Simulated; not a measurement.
## Single-point calculation, with input and output: ZnSeS

- system: ZnSeS (slab, 3 atoms in the cell)
- method: DFT PBE+D3(BJ), scalar-relativistic, plane waves, PAW, PAW set soft_1, spin-polarised

Figures and captions count atoms from 1; the log counts them from 0 in places.

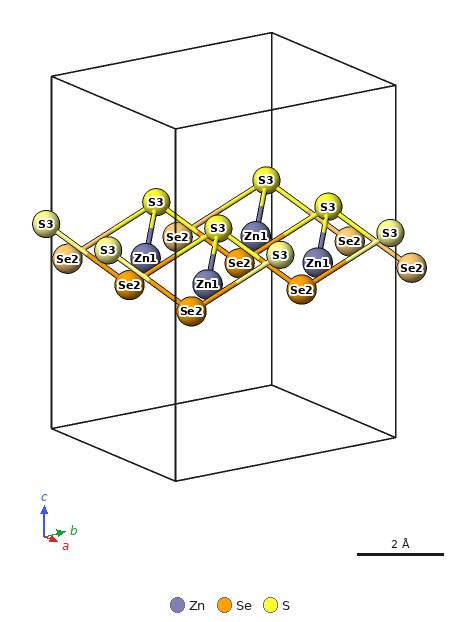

**Figure 1.** The structure as given in the input (ball-and-stick view of the 2 × 2 repeat of the cell, with the vacuum cut short, seen slightly off an axis; neighbours outside the cell are drawn fainter; atoms are numbered from 1 in the order of the input). An atom can appear more than once, as a periodic image.

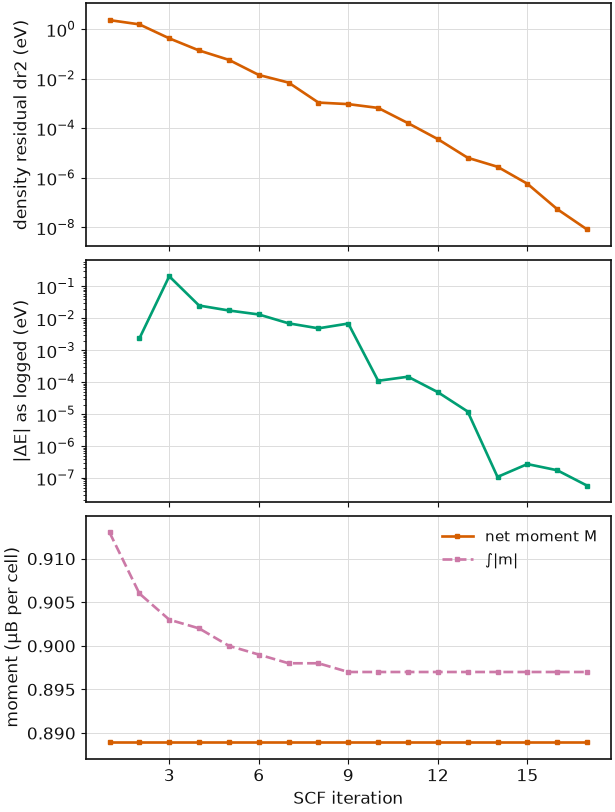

**Figure 2.** Convergence of the self-consistent field: density residual dr2, size of the energy change and magnetic moment against the SCF iteration. The residual falls at every step. The net moment stays at 0.9 μB per cell.

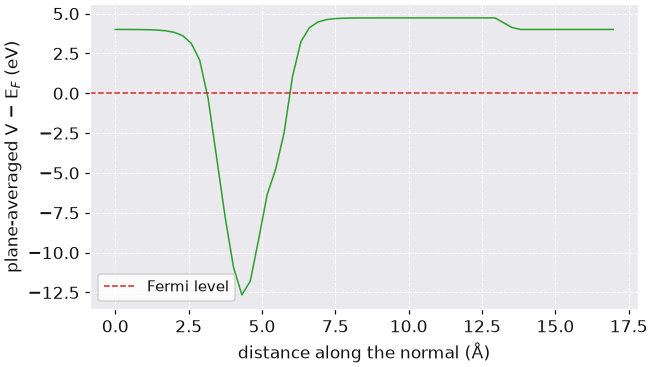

**Figure 3.** Plane average of the electrostatic potential energy of an electron across the cell, from the Fermi level. The vacuum level lies 4.73 eV above the Fermi level on the upper side and 4.00 eV on the lower.

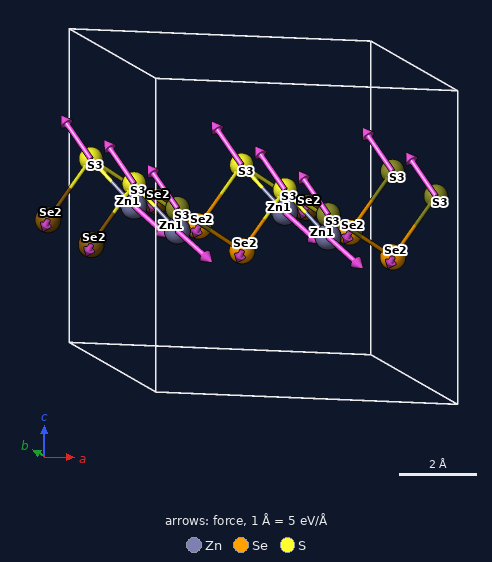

**Figure 4.** Forces on the atoms as pink arrows (ball-and-stick view of the 2 × 2 repeat of the cell, with the vacuum cut short, seen slightly off an axis; neighbours outside the cell are drawn fainter; atoms are numbered from 1 in the order of the input). The largest act on S3 (7.66 eV/Å); Zn1 (7.39 eV/Å). The geometry is not a stationary point of this energy.

The input that produced these results follows, with the program's output.

## The input
```yaml
crystal:
  lattice:
    - [4.0653986973, 0.0, 0.0]
    - [-2.0326993487, 3.5207385483, 0.0]
    - [0.0, 0.0, 17.256247732]
  atoms:
    - { symbol: Zn, position: [0.3333333333, 0.6666666667, 0.2466496656] }
    - { symbol: Se, position: [0.6666666667, 0.3333333333, 0.2318001029] }
    - { symbol: S, position: [1.1111111111, -0.1111111111, 0.3086561931], spin: 2.0 }
basis:
  ecutwfc: 420
kpoints:
  mp_grid: { grid: [9, 9, 1] }
hamiltonian:
  xc: pbe
  pseudopotentials: { kind: paw, paw: { folder: soft_1 } }
  dispersion: d3bj
scf:
  occupations: { method: gaussian, width: 0.05 }
output:
  forces: true
  eigenvalues: true
  populations: true
magnetization:
  spin_polarized: true
efield:
  axis: 3
  dipole_correction: true
  ramp_width: 0.04
```

Run as:
```bash
dft run input.yaml --threads 1 --pin off --max-ram 3072MiB --backend cpu --events-out ev --progress --plain --runs-dir out
```

## What the program printed
```
Engine: dft, x86_64-unknown-linux-gnu
Pseudopotentials: kind: paw
Pseudopotential: Zn, paw, valence charge 12, recommended cutoff 420 eV (normal), [file]
Pseudopotential: Se, paw, valence charge 16, recommended cutoff 420 eV (normal), [file]
Pseudopotential: S, paw, valence charge 6, recommended cutoff 420 eV (normal), [file]
Functional definition: PBE
  parameter kappa = 0.804
  parameter beta = 0.06672455060314922
  exchange = pbe_x(kappa = kappa, mu = beta*pi^2/3)
  correlation = pbe_c(beta = beta)
Crystal: 3 atoms, lattice volume = 246.992 Å³
Basis set: ecut = 420 eV, 4833 PW (Γ), exchange–correlation on 60×60×240 points (8 copies of the dense FFT grid, shifted against one another)
Bands: 22, of which v1, the nominal top of the filled ones, is band 17 counted from 1 (16 counted from 0)
Symmetry: 2 space group operations
k-points: 25 of 81 (time reversal used)
Non-local potential: Zn, projectors of the file, l = 0: 2, l = 1: 2, l = 2: 3, l = 3: 1
Non-local potential: Se, projectors of the file, l = 0: 2, l = 1: 2, l = 2: 3, l = 3: 1
Non-local potential: S, projectors of the file, l = 0: 2, l = 1: 2, l = 2: 1
PAW form: soft (Blöchl's): semilocal exchange-correlation on the pseudo side does not see the compensation charge
PAW one-centre angular grid: Zn, 590 points (default); XC on 64 Gauss nodes
PAW one-centre angular grid: Se, 590 points (default); XC on 64 Gauss nodes
PAW one-centre angular grid: S, 110 points (default); XC on 64 Gauss nodes
Initial density: superposition of atomic densities (neutral atoms: chi_scale 0, normalization atom)
Starting moments: Σ|m| = 2 μB on 1 of 3 sites
Initial wavefunctions: pseudopotential atomic-orbital guess
Functional: x = pbe(κ = 0.804, μ = 0.2195149727645171), c = pbe(β = 0.06672455060314922)
SCF iter   1: F=—  HF=-9688.122844 eV  |F-HF|=—  |Δ(HF+E_count)|=         —  Δρ=2.24e-2 (↑1.34e-2 ↓2.24e-2)  dr2=2.30e0  dr2_m=3.80e-1  M=0.889 μB ∫|m|=0.913 μB  β_m=0.30  ethr=3.10e-3  p=0.000 e·Å  D=1.88e-5 V/Å  ΔV_dip=-0.00 eV  dr2_dipole=7.09e-2  V_vac-E_F(+/−)=4.91/4.91 eV  ⟨swp⟩=10.3  Hψ=7671  notcnv=0
efield: sawtooth ramp at fractional position 0.7502 (placed from the atoms, in the widest stretch of the axis that holds none; the zero of the levels goes with the place), width 0.0400; the density the first Hamiltonian is built on has a dipole p = 0.000 e·Å; the dipole correction subtracts the counter field D = 1.88e-5 V/Å, which shifts the + side's vacuum level by -0.00 eV against the − side's; the planar-averaged density in the ramp window peaks in size at 9.7e-6 e/Å³
preconditioner: auto → LDOS  [metal: Δε(μ)=0.014 eV  Ē_g=10.819 eV  σ=0.050 eV  W_gap=0.16  n_scr=40 (ndim 8)  ℏωp=11.6 eV  f_vac=0.712  D(μ)=3.54/eV (n_scr^D=8)]
spin=Collinear: LDOS preconditioning applied to the charge; magnetization (m = ρ↑ − ρ↓) channel mixes plain (no charge-response kernel on spin).
SCF iter   2: F=—  HF=-9688.120494 eV  |F-HF|=—  |Δ(HF+E_count)|=   2.35e-3  Δρ=1.70e-2 (↑9.52e-3 ↓1.70e-2)  dr2=1.55e0  dr2_m=2.01e-1  M=0.889 μB ∫|m|=0.906 μB  β_m=0.30  ethr=3.10e-3  p=-0.000 e·Å  D=-6.66e-5 V/Å  ΔV_dip=0.00 eV  dr2_dipole=6.89e-2  V_vac-E_F(+/−)=4.78/4.78 eV  ⟨swp⟩=2.1  Hψ=1702  notcnv=0  defer=40  κ⁻¹=1.0e0(r=1)
SCF iter   3: F=—  HF=-9687.911847 eV  |F-HF|=—  |Δ(HF+E_count)|=   2.09e-1  Δρ=9.48e-3 (↑7.27e-3 ↓9.48e-3)  dr2=4.23e-1  dr2_m=1.03e-1  M=0.889 μB ∫|m|=0.903 μB  β_m=0.30  ethr=3.10e-3  p=-0.005 e·Å  D=-3.42e-3 V/Å  ΔV_dip=0.06 eV  dr2_dipole=3.86e-2  V_vac-E_F(+/−)=4.48/4.42 eV  ⟨swp⟩=2.7  Hψ=1989  notcnv=0  defer=40  κ⁻¹=5.0e-3(r=2)
SCF iter   4: F=—  HF=-9687.937128 eV  |F-HF|=—  |Δ(HF+E_count)|=   2.53e-2  Δρ=6.77e-3 (↑5.03e-3 ↓6.77e-3)  dr2=1.37e-1  dr2_m=5.55e-2  M=0.889 μB ∫|m|=0.902 μB  β_m=0.30  ethr=1.24e-3  p=-0.018 e·Å  D=-1.32e-2 V/Å  ΔV_dip=0.23 eV  dr2_dipole=1.51e-2  V_vac-E_F(+/−)=4.51/4.29 eV  ⟨swp⟩=3.2  Hψ=2112  notcnv=0  defer=40  κ⁻¹=3.1e-3(r=3)
SCF iter   5: F=—  HF=-9687.954791 eV  |F-HF|=—  |Δ(HF+E_count)|=   1.77e-2  Δρ=4.62e-3 (↑4.04e-3 ↓4.62e-3)  dr2=5.72e-2  dr2_m=3.04e-2  M=0.889 μB ∫|m|=0.900 μB  β_m=0.30  ethr=4.03e-4  p=-0.026 e·Å  D=-1.89e-2 V/Å  ΔV_dip=0.33 eV  dr2_dipole=6.16e-3  V_vac-E_F(+/−)=4.49/4.17 eV  ⟨swp⟩=2.9  Hψ=1580  notcnv=0  defer=40  κ⁻¹=2.3e-3(r=4)
SCF iter   6: F=—  HF=-9687.968133 eV  |F-HF|=—  |Δ(HF+E_count)|=   1.33e-2  Δρ=3.19e-3 (↑2.44e-3 ↓3.19e-3)  dr2=1.41e-2  dr2_m=1.65e-2  M=0.889 μB ∫|m|=0.899 μB  β_m=0.30  ethr=1.68e-4  p=-0.037 e·Å  D=-2.70e-2 V/Å  ΔV_dip=0.47 eV  dr2_dipole=2.01e-3  V_vac-E_F(+/−)=4.56/4.09 eV  ⟨swp⟩=3.6  Hψ=2302  notcnv=0  defer=37  κ⁻¹=3.5e-4(r=5)
SCF iter   7: F=—  HF=-9687.975146 eV  |F-HF|=—  |Δ(HF+E_count)|=   7.01e-3  Δρ=2.36e-3 (↑1.90e-3 ↓2.36e-3)  dr2=6.92e-3  dr2_m=9.16e-3  M=0.889 μB ∫|m|=0.898 μB  β_m=0.30  ethr=4.16e-5  p=-0.044 e·Å  D=-3.20e-2 V/Å  ΔV_dip=0.55 eV  dr2_dipole=6.85e-4  V_vac-E_F(+/−)=4.60/4.05 eV  ⟨swp⟩=2.3  Hψ=1323  notcnv=0  defer=37  κ⁻¹=1.9e-4(r=6)
SCF iter   8: F=—  HF=-9687.980034 eV  |F-HF|=—  |Δ(HF+E_count)|=   4.89e-3  Δρ=1.59e-3 (↑1.59e-3 ↓1.49e-3)  dr2=1.08e-3  dr2_m=5.03e-3  M=0.889 μB ∫|m|=0.898 μB  β_m=1.20  ethr=2.04e-5  p=-0.055 e·Å  D=-4.03e-2 V/Å  ΔV_dip=0.70 eV  dr2_dipole=5.22e-6  V_vac-E_F(+/−)=4.69/4.00 eV  ⟨swp⟩=2.9  Hψ=1890  notcnv=0  defer=37
Mixer restart at iter 8: flushing history
spin-set hold released at iteration 8 (site moments contracting): the magnetisation degrees of freedom join the quasi-Newton model from the next iteration; the mixer history was flushed
SCF iter   9: F=—  HF=-9687.986942 eV  |F-HF|=—  |Δ(HF+E_count)|=   6.91e-3  Δρ=3.60e-4 (↑2.88e-4 ↓3.60e-4)  dr2=9.36e-4  dr2_m=3.57e-5  M=0.889 μB ∫|m|=0.897 μB  β_m=0.31  ethr=3.17e-6  p=-0.055 e·Å  D=-4.06e-2 V/Å  ΔV_dip=0.70 eV  dr2_dipole=3.15e-5  V_vac-E_F(+/−)=4.69/3.99 eV  ⟨swp⟩=3.3  Hψ=2223  notcnv=0  defer=37
density mixer auto → msr1: a metal under ldos (density of states about μ 0.92 of a free-electron gas's, 40 screened modes)
SCF iter  10: F=—  HF=-9687.987053 eV  |F-HF|=—  |Δ(HF+E_count)|=   1.11e-4  Δρ=2.78e-4 (↑2.32e-4 ↓2.78e-4)  dr2=6.58e-4  dr2_m=1.82e-5  M=0.889 μB ∫|m|=0.897 μB  β_m=0.66  ethr=2.75e-6  p=-0.056 e·Å  D=-4.09e-2 V/Å  ΔV_dip=0.71 eV  dr2_dipole=2.20e-5  V_vac-E_F(+/−)=4.70/3.99 eV  ⟨swp⟩=1.0  Hψ=1072  notcnv=0  defer=37
SCF iter  11: F=—  HF=-9687.987202 eV  |F-HF|=—  |Δ(HF+E_count)|=   1.49e-4  Δρ=1.10e-4 (↑9.52e-5 ↓1.10e-4)  dr2=1.60e-4  dr2_m=1.06e-6  M=0.889 μB ∫|m|=0.897 μB  β_m=0.72  ethr=1.93e-6  p=-0.057 e·Å  D=-4.16e-2 V/Å  ΔV_dip=0.72 eV  dr2_dipole=5.54e-6  V_vac-E_F(+/−)=4.72/4.00 eV  ⟨swp⟩=2.4  Hψ=1614  notcnv=0  defer=37
SCF iter  12: F=—  HF=-9687.987251 eV  |F-HF|=—  |Δ(HF+E_count)|=   4.89e-5  Δρ=6.32e-5 (↑5.88e-5 ↓6.32e-5)  dr2=3.62e-5  dr2_m=1.06e-7  M=0.889 μB ∫|m|=0.897 μB  β_m=0.64  ethr=4.70e-7  p=-0.057 e·Å  D=-4.18e-2 V/Å  ΔV_dip=0.72 eV  dr2_dipole=1.28e-6  V_vac-E_F(+/−)=4.73/4.00 eV  ⟨swp⟩=2.8  Hψ=1741  notcnv=0  defer=37
SCF iter  13: F=—  HF=-9687.987263 eV  |F-HF|=—  |Δ(HF+E_count)|=   1.21e-5  Δρ=2.63e-5 (↑2.63e-5 ↓2.60e-5)  dr2=6.40e-6  dr2_m=1.36e-7  M=0.889 μB ∫|m|=0.897 μB  β_m=0.61  ethr=1.07e-7  p=-0.057 e·Å  D=-4.20e-2 V/Å  ΔV_dip=0.72 eV  dr2_dipole=3.49e-7  V_vac-E_F(+/−)=4.73/4.01 eV  ⟨swp⟩=2.0  Hψ=1635  notcnv=0  defer=37
SCF iter  14: F=—  HF=-9687.987263 eV  |F-HF|=—  |Δ(HF+E_count)|=   1.08e-7  Δρ=1.23e-5 (↑1.20e-5 ↓1.23e-5)  dr2=2.77e-6  dr2_m=4.31e-8  M=0.889 μB ∫|m|=0.897 μB  β_m=0.80  ethr=1.88e-8  p=-0.057 e·Å  D=-4.20e-2 V/Å  ΔV_dip=0.72 eV  dr2_dipole=2.55e-7  V_vac-E_F(+/−)=4.73/4.01 eV  ⟨swp⟩=2.1  Hψ=1375  notcnv=0  defer=37
SCF iter  15: F=—  HF=-9687.987262 eV  |F-HF|=—  |Δ(HF+E_count)|=   2.73e-7  Δρ=6.61e-6 (↑6.38e-6 ↓6.61e-6)  dr2=5.72e-7  dr2_m=1.54e-9  M=0.889 μB ∫|m|=0.897 μB  β_m=0.78  ethr=8.16e-9  p=-0.057 e·Å  D=-4.20e-2 V/Å  ΔV_dip=0.72 eV  dr2_dipole=5.39e-8  V_vac-E_F(+/−)=4.73/4.00 eV  ⟨swp⟩=2.0  Hψ=1238  notcnv=0  defer=37
SCF iter  16: F=—  HF=-9687.987263 eV  |F-HF|=—  |Δ(HF+E_count)|=   1.75e-7  Δρ=2.04e-6 (↑2.04e-6 ↓1.72e-6)  dr2=5.41e-8  dr2_m=2.14e-9  M=0.889 μB ∫|m|=0.897 μB  β_m=0.80  ethr=2.94e-10  p=-0.057 e·Å  D=-4.20e-2 V/Å  ΔV_dip=0.72 eV  dr2_dipole=9.19e-9  V_vac-E_F(+/−)=4.73/4.00 eV  ⟨swp⟩=10.7  Hψ=6349  notcnv=0
SCF iter  17: F=-9687.987263 eV  HF=-9687.987263 eV  |F-HF|=7.60e-10  |Δ(HF+E_count)|=   5.77e-8  Δρ=7.60e-7 (↑5.09e-7 ↓7.60e-7)  dr2=8.17e-9  dr2_m=2.27e-10  M=0.889 μB ∫|m|=0.897 μB  ethr=1.59e-10  p=-0.057 e·Å  D=-4.20e-2 V/Å  ΔV_dip=0.72 eV  dr2_dipole=1.83e-9  V_vac-E_F(+/−)=4.73/4.00 eV  ⟨swp⟩=6.9  Hψ=4458  notcnv=0
SCF 1 converged in 17 iterations: F = -9687.987263 eV  dr2 = 8.17e-9
  greatest PAW one-centre occupation: 1.000 electrons in one spin orbital (limit 2), on the Se atom at site 1 (counted from 0), in its partial waves of l = 2
SCF converged after 17 iterations
Magnetization: 0.8889 μB (17.4444 up, 16.5556 down)
Absolute magnetization: 0.8929 μB (∫|ρ↑−ρ↓|, with the PAW one-centre terms)
Spin contamination: 0.0017 ħ² per cell (⟨S²⟩ above its minimum at these occupations)
Per-site moments (μB) at R_I (Å): [(0.03684563480253959, 0.7819474258396094), (0.16833098223897888, 0.9739559523401022), (0.19809963388931398, 0.7819474258396094)]
Free energy (F): -9687.987263 eV
Harris-Foulkes:  -9687.987263 eV  (|F-HF|=7.60e-10)
Internal energy: -9687.983295 eV  (E = F + TS)
E sigma→0 (E₀):  -9687.985279 eV
Entropy (-TS):   -0.003968 eV (-1.323 meV/atom)
Fermi energy:    -1.227108 eV
Dipole field:    D = -0.042037 V/Å  (p = -0.057379 e·Å, saw-weighted, corrected)
Work function:   Φ+ = 4.7296 eV   Φ− = 4.0041 eV
Levels:          The Fermi level and band energies are counted from a zero that moves with the ramp; work functions are not
--- Per-component energies (eV) ---
  E_band       = -713.048913
  E_kinetic    = 373.359101
  E_local      = -20328.686400  (includes V_loc(G=0)·N_el)
  E_nonlocal   = 500.535347
  E_hartree    = 9793.088691
  E_xc         = -255.134643
  E_vxc        = -227.551801  (∫ρ·V_xc dr)
  E_paw        = -4635.569293  (= ΣΔE_a)
  E_vpaw       = -616.399391  (= ΣTr[D̂ρ^β])
  E_aug_tail   = -0.000639  (compensation charges beyond the density's cutoff)
  E_efield     = 0.001206  (sawtooth field / dipole correction)
  E_vefield    = -0.481595  (∫n·V_field dr)
  E_ewald      = 4865.012146
  E_disp       = -0.588810  (pairwise vdW)
  E_smearing   = -0.003968  (= −TS)
  E_closure    = -0.000000  (closes the sum)
  Σ components = -9687.987263   (vs F -9687.987263, Δ=0.00e0)
--- Forces (eV/Å), atoms counted from 1 ---
  atom   1  Zn     5.62224373    -3.24600393    -3.52531398
  atom   2  Se    -0.81725052     0.47183981    -1.75987706
  atom   3  S     -4.80500019     2.77416815     5.28520243
  max |Σ_I F_I| component: 1.14e-5 eV/Å
--- Band table (eV; the first three rows and the last of 50) ---
  k-point 0 ↑: bands = ["-50.1815", "-50.1527", "-50.1172", "-50.0047", "-49.9987", "-18.1889", "-13.4976", "-10.7739", "-10.2803", "-9.8570", "-9.6252", "-9.5261", "-6.2348", "-5.5441", "-4.5103", "-4.1335", "-2.6615", "-1.4744", "-0.7064", "2.0759", "2.2098", "2.8914"]
  k-point 1 ↑: bands = ["-50.1815", "-50.1528", "-50.1172", "-50.0047", "-49.9987", "-18.0784", "-13.6949", "-10.7022", "-10.2488", "-9.8566", "-9.6267", "-9.5025", "-6.8009", "-5.4437", "-4.4517", "-3.8847", "-3.1583", "-1.3528", "-0.1707", "2.0713", "2.5810", "3.0910"]
  k-point 2 ↑: bands = ["-50.1814", "-50.1528", "-50.1173", "-50.0046", "-49.9987", "-17.7532", "-14.2217", "-10.5425", "-10.1711", "-9.8553", "-9.6274", "-9.4496", "-7.4395", "-5.6420", "-5.1151", "-3.8595", "-2.5477", "-1.3117", "0.6710", "2.4014", "3.0191", "3.4408"]
  k-point 24 ↓: bands = ["-50.1284", "-50.1046", "-50.0685", "-49.9817", "-49.9753", "-17.1883", "-13.5689", "-10.2548", "-10.1110", "-9.8357", "-9.5837", "-9.2137", "-8.5119", "-7.3083", "-4.4229", "-3.8906", "-3.0112", "-0.6298", "2.8672", "4.0667", "4.8726", "5.1030"]
--- Löwdin populations: 3 sites ---
  site symbol       q [e]    m [muB]
     0     Zn     10.6514     0.0366
     1     Se     16.4797     0.3249
     2      S      6.4987     0.4676
  spilling = 0.010888 (of n_electrons = 34.000000)
```

## File populations.tsv
```
# site	symbol	l	j	q_up	q_dn
# orbitals = lowdin
# n_electrons = 34.000000
# spilling = 0.010888
0	Zn	0_4S	-	0.366923	0.342289
0	Zn	2_3D	-	4.977092	4.965114
1	Se	0_4S	-	0.956568	0.943994
1	Se	1_4P	-	2.446317	2.134369
1	Se	2_3D	-	4.999396	4.999058
2	S	0_3S	-	0.954631	0.939503
2	S	1_3P	-	2.528498	2.076066
```

## Results in brief

- outcome: converged
- electrons treated: 34
- free energy: −9687.9873 eV
- work function, top face: 4.73 eV
- work function, bottom face: 4.00 eV
- Fermi energy: −1.227 eV
- gap on the k-point mesh: none (metallic)
- net moment of the cell: 0.89 μB
- integrated absolute moment: 0.89 μB
- work function (upper face): 4.73 eV
- largest force (length of the vector): 7.663 eV/Å
- hardware: 1 thread of AMD EPYC (Zen 3), 32 GiB of memory available, shared host
- wall time: 41 s
- peak memory: 0.61 GiB
